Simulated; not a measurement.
**Simulated STM of Fe monolayer on Ir(111), started ferromagnetic**

Wanted: filled- and empty-state images of Fe monolayer on Ir(111), started ferromagnetic.

Main program and level: unnamed code; plane-wave DFT, PBE, built-in PAW, in the first sound run; inputs show where later runs differ.

**1. The starting structure**

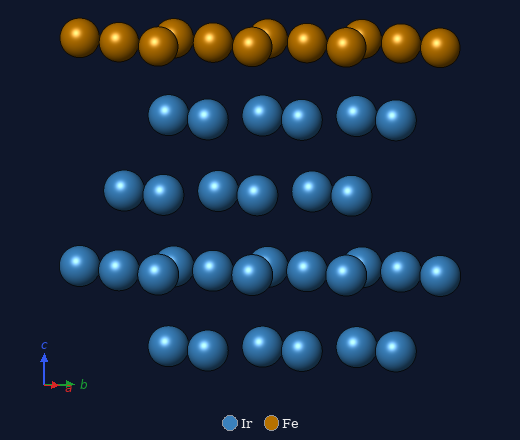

The starting structure, seen from the side, with the c axis up (iridium blue, iron orange). 1×3×1 cells are drawn. Some periodic images of atoms are drawn too.

The cell holds 10 atoms: 8 Ir and 2 Fe. Its edges and angles: a = 5.431 Å, b = 2.715 Å, c = 25.783 Å, α = 90.0°, β = 90.0°, γ = 60.0°. Vacuum lies along c.

**2. Relaxing the slab**

The structure is relaxed first, because levels and dipoles at a surface follow the positions of the outer atoms.

The input, input.yaml:

```yaml
crystal:
  lattice:
    - [5.4305800795, 0.0, 0.0]
    - [1.3576450199, 2.3515101531, 0.0]
    - [0.0, 0.0, 25.783192793]
  atoms:
    - { symbol: Ir, position: [0.33333333, 0.66666667, 0.3296721267] }
    - { symbol: Ir, position: [0.83333333, 0.66666667, 0.3296721267] }
    - { symbol: Ir, position: [0.0, 0.0, 0.4156593452] }
    - { symbol: Ir, position: [0.5, 0.0, 0.4156593452] }
    - { symbol: Ir, position: [0.16666667, 0.33333333, 0.5016465638] }
    - { symbol: Ir, position: [0.66666667, 0.33333333, 0.5016465638] }
    - { symbol: Ir, position: [0.33333333, 0.66666667, 0.5876337823] }
    - { symbol: Ir, position: [0.83333333, 0.66666667, 0.5876337823] }
    - { symbol: Fe, position: [0.0, 0.0, 0.6703278733], spin: 3.0 }
    - { symbol: Fe, position: [0.5, 0.0, 0.6703278733], spin: 3.0 }
magnetization:
  spin_polarized: true
kpoints:
  mp_grid: { grid: [6, 12, 1] }
hamiltonian:
  xc: pbe
scf:
  occupations: { method: fermi_dirac, width: 0.1 }
  convergence: { dr2_threshold: 1.0e-08 }
efield:
  axis: 3
  dipole_correction: true
  ramp_position: 0.97
  ramp_width: 0.06
relax:
  f_tol: 0.015
  max_steps: 90
  constraints: [{ sites: [0, 1, 2, 3] }]
output:
  write_potential: true
  write_density: true
  volumetric_format: npy
```

On the command line:

```sh
$ dft run input.yaml --threads 4 --pin off --max-ram 6144MiB --backend cpu --events-out ev --progress --plain --runs-dir out
```

Numbers of over 12 decimals in the logs are rounded to 6 here.

What it wrote:

```text
Engine: dft, aarch64-unknown-linux-gnu
Pseudopotentials: kind: paw
Pseudopotential: Ir, paw, valence charge 17, recommended cutoff 420 eV (normal), Ir.paw
Pseudopotential: Fe, paw, valence charge 16, recommended cutoff 420 eV (normal), Fe.paw
Functional definition: PBE
  parameter kappa = 0.804
  parameter beta = 0.066725
  exchange = pbe_x(kappa = kappa, mu = beta*pi^2/3)
  correlation = pbe_c(beta = beta)
Crystal: 10 atoms, lattice volume = 329.253 Å³
Basis set: ecut = 420 eV, 6437 PW (Γ), exchange–correlation on 80×40×360 points (8 copies of the dense FFT grid, shifted against one another)
Bands: 105, of which v1, the nominal top of the filled ones, is band 84 counted from 1 (83 counted from 0)
Symmetry: 4 space group operations
k-points: 25 of 72 (time reversal used)
Non-local potential: Ir, projectors of the file, l = 0: 3, l = 1: 2, l = 2: 2, l = 3: 1
Non-local potential: Fe, projectors of the file, l = 0: 3, l = 1: 2, l = 2: 3, l = 3: 1
PAW form: soft (Blöchl's): semilocal exchange-correlation on the pseudo side does not see the compensation charge
PAW one-centre angular grid: Ir, 590 points (default); XC on 64 Gauss nodes
PAW one-centre angular grid: Fe, 590 points (default); XC on 64 Gauss nodes
Initial density: superposition of atomic densities (neutral atoms: chi_scale 0, normalization atom)
Starting moments: Σ|m| = 6 μB on 2 of 10 sites
Initial wavefunctions: pseudopotential atomic-orbital guess
Functional: x = pbe(κ = 0.804, μ = 0.219515), c = pbe(β = 0.066725)
SCF iter   1: F=—  HF=-104440.097862 eV  |F-HF|=—  |Δ(HF+E_count)|=         —  Δρ=2.12e-2 (↑1.62e-2 ↓2.12e-2)  dr2=9.60e0  dr2_m=2.79e-1  M=6.168 μB ∫|m|=6.445 μB  β_m=1.00  ethr=3.10e-3  p=-0.000 e·Å  D=-1.23e-6 V/Å  ΔV_dip=0.00 eV  dr2_dipole=8.54e-1  V_vac-E_F(+/−)=6.65/6.65 eV  ⟨swp⟩=7.5  Hψ=22702  notcnv=0  defer=81
Mixer restart at iter 1: flushing history
efield: sawtooth ramp at fractional position 0.9700 (set: `efield.ramp_position`, or a place that a band, a saddle search or an elastic batch's reference lends), width 0.0600; the density the first Hamiltonian is built on has a dipole p = -0.000 e·Å; the dipole correction subtracts the counter field D = -1.23e-6 V/Å, which shifts the + side's vacuum level by +0.00 eV against the − side's; the planar-averaged density in the ramp window peaks in size at 1.6e-5 e/Å³
preconditioner: auto → LDOS  [metal: Δε(μ)=0.015 eV  Ē_g=6.777 eV  σ=0.100 eV  W_gap=0.04  n_scr=68 (ndim 8)  ℏωp=19.2 eV  f_vac=0.520  D(μ)=11.65/eV (n_scr^D=72)]
spin=Collinear: LDOS preconditioning applied to the charge; magnetization (m = ρ↑ − ρ↓) channel mixes plain (no charge-response kernel on spin).
SCF iter   2: F=—  HF=-104439.614326 eV  |F-HF|=—  |Δ(HF+E_count)|=   4.84e-1  Δρ=1.03e-2 (↑9.28e-3 ↓1.03e-2)  dr2=3.56e0  dr2_m=5.93e-3  M=6.063 μB ∫|m|=6.582 μB  β_m=0.41  ethr=3.10e-3  p=0.006 e·Å  D=3.27e-3 V/Å  ΔV_dip=-0.08 eV  dr2_dipole=1.81e-1  V_vac-E_F(+/−)=6.15/6.23 eV  ⟨swp⟩=2.7  Hψ=7979  notcnv=0  defer=207
density mixer auto → msr1: a metal under ldos (density of states about μ 2.24 of a free-electron gas's, 68 screened modes)
SCF iter   3: F=—  HF=-104439.656748 eV  |F-HF|=—  |Δ(HF+E_count)|=   4.24e-2  Δρ=7.06e-3 (↑7.06e-3 ↓4.53e-3)  dr2=6.04e-1  dr2_m=5.05e-2  M=5.979 μB ∫|m|=6.660 μB  β_m=0.59  ethr=2.12e-3  p=0.027 e·Å  D=1.49e-2 V/Å  ΔV_dip=-0.38 eV  dr2_dipole=1.06e-1  V_vac-E_F(+/−)=5.42/5.80 eV  ⟨swp⟩=2.7  Hψ=7639  notcnv=0  defer=207
SCF iter   4: F=—  HF=-104439.735295 eV  |F-HF|=—  |Δ(HF+E_count)|=   7.85e-2  Δρ=2.96e-3 (↑2.96e-3 ↓2.18e-3)  dr2=1.81e-1  dr2_m=9.31e-3  M=5.912 μB ∫|m|=6.590 μB  β_m=0.76  ethr=3.59e-4  p=0.039 e·Å  D=2.16e-2 V/Å  ΔV_dip=-0.56 eV  dr2_dipole=5.41e-2  V_vac-E_F(+/−)=5.08/5.64 eV  ⟨swp⟩=2.2  Hψ=7134  notcnv=0  defer=194
SCF iter   5: F=—  HF=-104439.757319 eV  |F-HF|=—  |Δ(HF+E_count)|=         —  Δρ=1.77e-3 (↑1.77e-3 ↓1.70e-3)  dr2=2.51e-2  dr2_m=8.14e-3  M=5.722 μB ∫|m|=6.423 μB  β_m=0.76  ethr=1.08e-4  p=0.056 e·Å  D=3.06e-2 V/Å  ΔV_dip=-0.79 eV  dr2_dipole=4.66e-3  V_vac-E_F(+/−)=4.75/5.54 eV  ⟨swp⟩=2.0  Hψ=8267  notcnv=0  defer=199
SCF iter   6: F=—  HF=-104439.756636 eV  |F-HF|=—  |Δ(HF+E_count)|=   6.83e-4  Δρ=7.22e-4 (↑5.97e-4 ↓7.22e-4)  dr2=1.03e-2  dr2_m=7.63e-5  M=5.736 μB ∫|m|=6.442 μB  β_m=0.69  ethr=1.50e-5  p=0.054 e·Å  D=2.98e-2 V/Å  ΔV_dip=-0.77 eV  dr2_dipole=4.28e-4  V_vac-E_F(+/−)=4.72/5.49 eV  ⟨swp⟩=2.3  Hψ=8924  notcnv=0  defer=199
SCF iter   7: F=—  HF=-104439.755341 eV  |F-HF|=—  |Δ(HF+E_count)|=   1.30e-3  Δρ=5.01e-4 (↑5.01e-4 ↓2.69e-4)  dr2=1.81e-3  dr2_m=2.71e-4  M=5.716 μB ∫|m|=6.427 μB  β_m=0.68  ethr=6.11e-6  p=0.057 e·Å  D=3.13e-2 V/Å  ΔV_dip=-0.81 eV  dr2_dipole=1.96e-4  V_vac-E_F(+/−)=4.69/5.50 eV  ⟨swp⟩=2.8  Hψ=10215  notcnv=0  defer=199
SCF iter   8: F=—  HF=-104439.755060 eV  |F-HF|=—  |Δ(HF+E_count)|=   2.81e-4  Δρ=1.35e-4 (↑8.15e-5 ↓1.35e-4)  dr2=2.01e-4  dr2_m=8.52e-6  M=5.716 μB ∫|m|=6.430 μB  β_m=0.64  ethr=1.08e-6  p=0.058 e·Å  D=3.20e-2 V/Å  ΔV_dip=-0.82 eV  dr2_dipole=8.21e-7  V_vac-E_F(+/−)=4.67/5.49 eV  ⟨swp⟩=2.7  Hψ=9157  notcnv=0  defer=199
SCF iter   9: F=—  HF=-104439.755068 eV  |F-HF|=—  |Δ(HF+E_count)|=   7.60e-6  Δρ=3.88e-5 (↑3.88e-5 ↓3.48e-5)  dr2=2.19e-5  dr2_m=2.04e-6  M=5.715 μB ∫|m|=6.432 μB  β_m=0.72  ethr=1.20e-7  p=0.059 e·Å  D=3.23e-2 V/Å  ΔV_dip=-0.83 eV  dr2_dipole=4.91e-6  V_vac-E_F(+/−)=4.66/5.49 eV  ⟨swp⟩=2.5  Hψ=8013  notcnv=0  defer=199
SCF iter  10: F=—  HF=-104439.755077 eV  |F-HF|=—  |Δ(HF+E_count)|=   8.86e-6  Δρ=2.12e-5 (↑2.12e-5 ↓2.02e-5)  dr2=8.11e-6  dr2_m=6.05e-7  M=5.714 μB ∫|m|=6.433 μB  β_m=0.61  ethr=1.31e-8  p=0.060 e·Å  D=3.27e-2 V/Å  ΔV_dip=-0.84 eV  dr2_dipole=1.28e-7  V_vac-E_F(+/−)=4.64/5.49 eV  ⟨swp⟩=3.0  Hψ=9575  notcnv=0  defer=199
SCF iter  11: F=—  HF=-104439.755076 eV  |F-HF|=—  |Δ(HF+E_count)|=   6.09e-7  Δρ=1.06e-5 (↑6.60e-6 ↓1.06e-5)  dr2=3.55e-6  dr2_m=8.58e-8  M=5.713 μB ∫|m|=6.433 μB  β_m=0.55  ethr=4.83e-9  p=0.060 e·Å  D=3.29e-2 V/Å  ΔV_dip=-0.85 eV  dr2_dipole=9.36e-7  V_vac-E_F(+/−)=4.64/5.49 eV  ⟨swp⟩=2.3  Hψ=8032  notcnv=0  defer=199
SCF iter  12: F=—  HF=-104439.755076 eV  |F-HF|=—  |Δ(HF+E_count)|=   7.92e-8  Δρ=5.03e-6 (↑4.59e-6 ↓5.03e-6)  dr2=4.15e-7  dr2_m=5.02e-8  M=5.713 μB ∫|m|=6.433 μB  β_m=0.74  ethr=2.11e-9  p=0.060 e·Å  D=3.29e-2 V/Å  ΔV_dip=-0.85 eV  dr2_dipole=1.03e-7  V_vac-E_F(+/−)=4.64/5.49 eV  ⟨swp⟩=1.7  Hψ=6086  notcnv=0  defer=199
[...]
SCF iter   4: F=—  HF=-104439.789911 eV  |F-HF|=—  |Δ(HF+E_count)|=   6.74e-5  Δρ=1.37e-4 (↑1.37e-4 ↓1.37e-4)  dr2=1.13e-4  dr2_m=4.97e-5  M=5.651 μB ∫|m|=6.388 μB  β_m=0.66  ethr=5.16e-7  p=0.059 e·Å  D=3.24e-2 V/Å  ΔV_dip=-0.84 eV  dr2_dipole=2.09e-5  V_vac-E_F(+/−)=4.65/5.48 eV  ⟨swp⟩=2.0  Hψ=7350  notcnv=0  defer=196
SCF iter   5: F=—  HF=-104439.789990 eV  |F-HF|=—  |Δ(HF+E_count)|=   7.84e-5  Δρ=7.36e-5 (↑7.36e-5 ↓3.26e-5)  dr2=2.28e-5  dr2_m=6.76e-6  M=5.658 μB ∫|m|=6.393 μB  β_m=0.63  ethr=6.71e-8  p=0.059 e·Å  D=3.26e-2 V/Å  ΔV_dip=-0.84 eV  dr2_dipole=2.32e-6  V_vac-E_F(+/−)=4.64/5.48 eV  ⟨swp⟩=2.3  Hψ=9311  notcnv=0  defer=196
SCF iter   6: F=—  HF=-104439.789988 eV  |F-HF|=—  |Δ(HF+E_count)|=   1.24e-6  Δρ=1.70e-5 (↑1.31e-5 ↓1.70e-5)  dr2=3.02e-6  dr2_m=3.62e-7  M=5.658 μB ∫|m|=6.393 μB  β_m=0.64  ethr=1.36e-8  p=0.059 e·Å  D=3.27e-2 V/Å  ΔV_dip=-0.84 eV  dr2_dipole=1.38e-7  V_vac-E_F(+/−)=4.64/5.48 eV  ⟨swp⟩=2.8  Hψ=9421  notcnv=0  defer=196
SCF iter   7: F=—  HF=-104439.789989 eV  |F-HF|=—  |Δ(HF+E_count)|=   9.57e-7  Δρ=6.57e-6 (↑6.32e-6 ↓6.57e-6)  dr2=1.74e-6  dr2_m=7.93e-8  M=5.658 μB ∫|m|=6.393 μB  β_m=0.56  ethr=1.80e-9  p=0.059 e·Å  D=3.27e-2 V/Å  ΔV_dip=-0.84 eV  dr2_dipole=6.96e-7  V_vac-E_F(+/−)=4.64/5.48 eV  ⟨swp⟩=3.1  Hψ=9798  notcnv=0  defer=196
SCF iter   8: F=—  HF=-104439.789989 eV  |F-HF|=—  |Δ(HF+E_count)|=   9.26e-9  Δρ=4.80e-6 (↑4.80e-6 ↓4.59e-6)  dr2=5.33e-7  dr2_m=5.27e-8  M=5.658 μB ∫|m|=6.393 μB  β_m=0.75  ethr=1.03e-9  p=0.060 e·Å  D=3.27e-2 V/Å  ΔV_dip=-0.84 eV  dr2_dipole=3.40e-7  V_vac-E_F(+/−)=4.64/5.48 eV  ⟨swp⟩=2.0  Hψ=6656  notcnv=0  defer=196
SCF iter   9: F=—  HF=-104439.789989 eV  |F-HF|=—  |Δ(HF+E_count)|=   1.35e-7  Δρ=1.54e-6 (↑1.54e-6 ↓1.48e-6)  dr2=2.41e-8  dr2_m=4.23e-9  M=5.659 μB ∫|m|=6.393 μB  β_m=0.77  ethr=3.17e-10  p=0.060 e·Å  D=3.27e-2 V/Å  ΔV_dip=-0.84 eV  dr2_dipole=2.39e-9  V_vac-E_F(+/−)=4.64/5.48 eV  ⟨swp⟩=2.0  Hψ=6863  notcnv=0  defer=196
SCF iter  10: F=—  HF=-104439.789989 eV  |F-HF|=—  |Δ(HF+E_count)|=   1.87e-8  Δρ=6.40e-7 (↑6.40e-7 ↓5.36e-7)  dr2=2.96e-9  dr2_m=7.35e-10  M=5.659 μB ∫|m|=6.393 μB  β_m=0.83  ethr=1.44e-11  p=0.060 e·Å  D=3.27e-2 V/Å  ΔV_dip=-0.84 eV  dr2_dipole=7.72e-14  V_vac-E_F(+/−)=4.64/5.48 eV  ⟨swp⟩=2.9  Hψ=10031  notcnv=0  defer=196
SCF iter  11: F=—  HF=-104439.789989 eV  |F-HF|=—  |Δ(HF+E_count)|=   5.18e-9  Δρ=9.55e-7 (↑4.20e-7 ↓9.55e-7)  dr2=2.01e-8  dr2_m=6.87e-10  M=5.659 μB ∫|m|=6.393 μB  β_m=0.75  ethr=1.76e-12  p=0.060 e·Å  D=3.28e-2 V/Å  ΔV_dip=-0.84 eV  dr2_dipole=8.46e-9  V_vac-E_F(+/−)=4.64/5.48 eV  ⟨swp⟩=2.9  Hψ=10323  notcnv=0  defer=196
SCF iter  12: F=-104439.789989 eV  HF=-104439.789989 eV  |F-HF|=4.66e-9  |Δ(HF+E_count)|=  4.37e-10  Δρ=4.42e-7 (↑2.10e-7 ↓4.42e-7)  dr2=3.54e-9  dr2_m=2.45e-10  M=5.659 μB ∫|m|=6.393 μB  ethr=1.76e-12  p=0.060 e·Å  D=3.28e-2 V/Å  ΔV_dip=-0.84 eV  dr2_dipole=1.66e-9  V_vac-E_F(+/−)=4.64/5.48 eV  ⟨swp⟩=6.4  Hψ=30545  notcnv=0
SCF 4 converged in 12 iterations: F = -104439.789989 eV  dr2 = 3.54e-9
relax step   4: F+E_penalty+E_count = -104439.78998948 eV  Δ(F+E_penalty+E_count) = -4.132e-3 eV  max|allowed force component| = 6.824e-3 eV/Å  Δτ_max = 0.0258 Å  (12 SCF iters, accepted)
NSCF: frozen V_eff on 25 k-points
the search or the solves at the SCF's close seem to have found levels that the self-consistency loop had missed (the run counts 1). By its estimate they hold under 1e-12 electrons; where the run keeps them, the occupations were computed again with them
WARN: The output density's exchange-correlation potential varies sharply where the density is thin. Do not read a vacuum level from v_tot or v_xc, or from such a field of the output density. On a cell that repeats whose density bears no net charge and no dipole along the vacuum's axis use v_es (v_loc + v_h of the components); under efield.dipole_correction with no amplitude use v_es + v_field, which holds any externa [...]
SCF converged after 12 iterations
Magnetization: 5.6586 μB (86.8293 up, 81.1707 down)
Absolute magnetization: 6.3967 μB (∫|ρ↑−ρ↓|, with the PAW one-centre terms)
Spin contamination: 0.8218 ħ² per cell (⟨S²⟩ above its minimum at these occupations)
Per-site moments (μB) at R_I (Å): [(0.017309, 1.120057), (0.017309, 1.120057), (-0.00168648, 1.120057), (-0.00168648, 1.120057), (-0.089888, 1.120057), (-0.089888, 1.120057), (0.080031, 1.076720), (0.080031, 1.076720), (2.802296, 1.076720), (2.802296, 1.076720)]
Free energy (F): -104439.789989 eV
Harris-Foulkes:  -104439.789989 eV  (|F-HF|=4.66e-9)
Internal energy: -104439.395837 eV  (E = F + TS)
E sigma→0 (E₀):  -104439.592913 eV
Entropy (-TS):   -0.394153 eV (-39.415 meV/atom)
Fermi energy:    7.225204 eV
Dipole field:    D = 0.032711 V/Å  (p = 0.059520 e·Å, saw-weighted, corrected)
Work function:   Φ+ = 4.6386 eV   Φ− = 5.4820 eV
Levels:          The Fermi level and band energies are counted from a zero that moves with the ramp; work functions are not
--- Per-component energies (eV) ---
  E_band       = -3936.033150
  E_kinetic    = 5666.950339
  E_local      = -301985.087920  (includes V_loc(G=0)·N_el)
  E_nonlocal   = 1029.712023
  E_hartree    = 148252.743697
  E_xc         = -2370.482786
  E_vxc        = -2691.987479  (∫ρ·V_xc dr)
  E_paw        = -76525.040788  (= ΣΔE_a)
  E_vpaw       = -2461.182076  (= ΣTr[D̂ρ^β])
  E_aug_tail   = 0.002200  (compensation charges beyond the density's cutoff)
  E_efield     = 0.000973  (sawtooth field / dipole correction)
  E_vefield    = 0.063212  (∫n·V_field dr)
  E_ewald      = 121491.806425
  E_smearing   = -0.394153  (= −TS)
  E_closure    = -0.000000  (closes the sum)
  Σ components = -104439.789989   (vs F -104439.789989, Δ=0.00e0)
--- Forces (eV/Å), atoms counted from 1 ---
  atom   1  Ir     0.00000004    -0.00000002     0.19674522
  atom   2  Ir     0.00000004    -0.00000002     0.19674522
  atom   3  Ir    -0.00000001     0.00000000    -0.20016800
  atom   4  Ir    -0.00000001     0.00000000    -0.20016800
  atom   5  Ir    -0.00000000     0.00000000     0.00475015
  atom   6  Ir    -0.00000000     0.00000000     0.00475015
  atom   7  Ir    -0.00000001     0.00000001    -0.00682415
  atom   8  Ir    -0.00000001     0.00000001    -0.00682415
  atom   9  Fe    -0.00000002     0.00000001     0.00551005
  atom  10  Fe    -0.00000002     0.00000001     0.00551005
  max |Σ_I F_I| component: 2.65e-5 eV/Å
--- Band table (eV; the first three rows and the last of 50) ---
  k-point 0 ↑: bands = [... 80 lower, 6.4647, 6.4661, 6.4661, 6.6597, 6.7889, 7.2672, 7.2672, 7.2729, ... 17 higher]
  k-point 1 ↑: bands = [... 80 lower, 6.1016, 6.3873, 6.4402, 6.5104, 6.5836, 6.6943, 6.9999, 7.2740, ... 17 higher]
  k-point 2 ↑: bands = [... 80 lower, 5.7595, 5.9092, 6.0723, 6.2452, 6.5186, 6.5299, 6.6037, 6.7597, ... 17 higher]
  k-point 24 ↓: bands = [... 80 lower, 7.4916, 7.4916, 8.0159, 8.0159, 8.3509, 8.3509, 8.5888, 8.5888, ... 17 higher]
--- Relaxed structure (4 steps of the walk, 4 accepted, 0 SCFs on fresh bases) ---
  F+E_penalty+E_count = -104439.78998948 eV   max|allowed force component| = 6.824e-3 eV/Å
  atoms:
    - { symbol: Ir, position: [0.33333333, 0.66666667, 0.329672] }
    - { symbol: Ir, position: [0.833333, 0.66666667, 0.329672] }
    - { symbol: Ir, position: [0.0, 0.0, 0.4156593452] }
    - { symbol: Ir, position: [0.500000, 0.0, 0.4156593452] }
    - { symbol: Ir, position: [0.166667, 0.333333, 0.501728] }
    - { symbol: Ir, position: [0.666667, 0.333333, 0.501728] }
    - { symbol: Ir, position: [0.333333, 0.666667, 0.589956] }
    - { symbol: Ir, position: [0.833333, 0.666667, 0.589956] }
    - { symbol: Fe, position: [5.405103504602962e-9, -5.405103504079309e-9, 0.670901] }
    - { symbol: Fe, position: [0.500000, -5.405103504079308e-9, 0.670901] }
```

Run time: 5.1 min. Hardware: 4 threads of Arm Neoverse V1, shared host; peak memory 1.8 GiB.

Relaxation path:

```csv
step,energy less that of the first step (eV),largest force component (eV/Å)
1,0.0000,0.6613
2,-0.0075,0.2674
3,-0.0308,0.1568
4,-0.0349,0.0068
```

The run keeps the 4 symmetry operations that it works with, so distortions that break them were not tested.

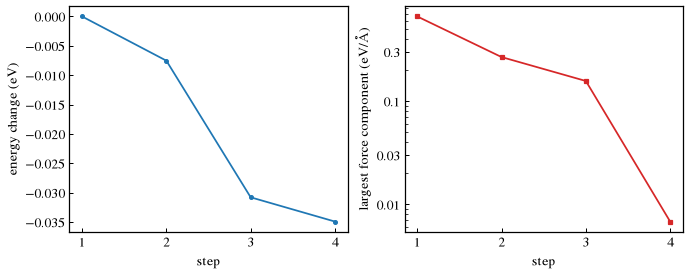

Energy and largest force along the relaxation.

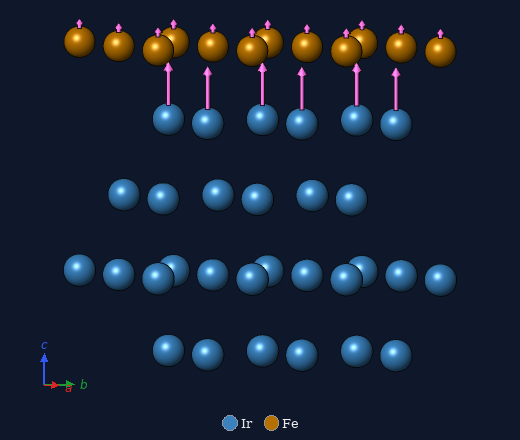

Displacements in the relaxation, exaggerated; the longest in the cell stands for 0.06 Å. 1×3×1 cells are drawn. Some periodic images of atoms are drawn too.

The atoms that moved most (Å):

```
atom     dx     dy     dz  length
 Ir7  0.000  0.000  0.060   0.060
 Ir8  0.000  0.000  0.060   0.060
Fe10  0.000  0.000  0.015   0.015
 Fe9  0.000  0.000  0.015   0.015
```

Numbers from this step:

```yaml
energy_at_zero_smearing: -104439.5929 eV
total_moment: 5.659 μB
work_function_upper_face: 4.639 eV
work_function_lower_face: 5.482 eV
dipole_along_the_normal: 0.05952 e·Å
step_between_the_vacuum_levels: -0.8434 eV
```

Site moment by atom:

```
atom  site moment (μB)
 Ir1              0.02
 Ir2              0.02
 Ir3              0.00
 Ir4              0.00
 Ir5             -0.09
 Ir6             -0.09
 Ir7              0.08
 Ir8              0.08
 Fe9              2.80
Fe10              2.80
```

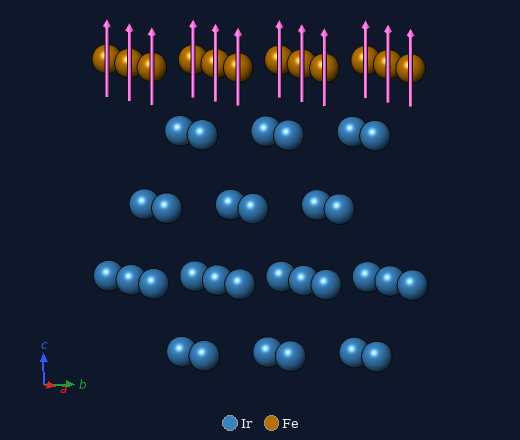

Site moment as arrows, the longest 2.80 μB. Up and down stand for the sign. Arrows give size and sign along the axis of quantisation, drawn up and down the page. 1×3×1 cells are drawn. Some periodic images of atoms are drawn too.

The relaxation took 4 steps and lowered the energy by 0.035 eV; the largest force on the free atoms ends at 0.0068 eV/Å.

The work function of the upper face is 4.64 eV.

(Continued in part 2 of 3.)

[Logs are printed without paths, hosts, clocks, repeated set-up lines and the standing remarks that a program may print on its own settings, such as how far it seeks lower states.]

[Hosts, paths, dates, database ids (printed as entryN), source tags and the programs' standing remarks are cut or masked in the printed files.]
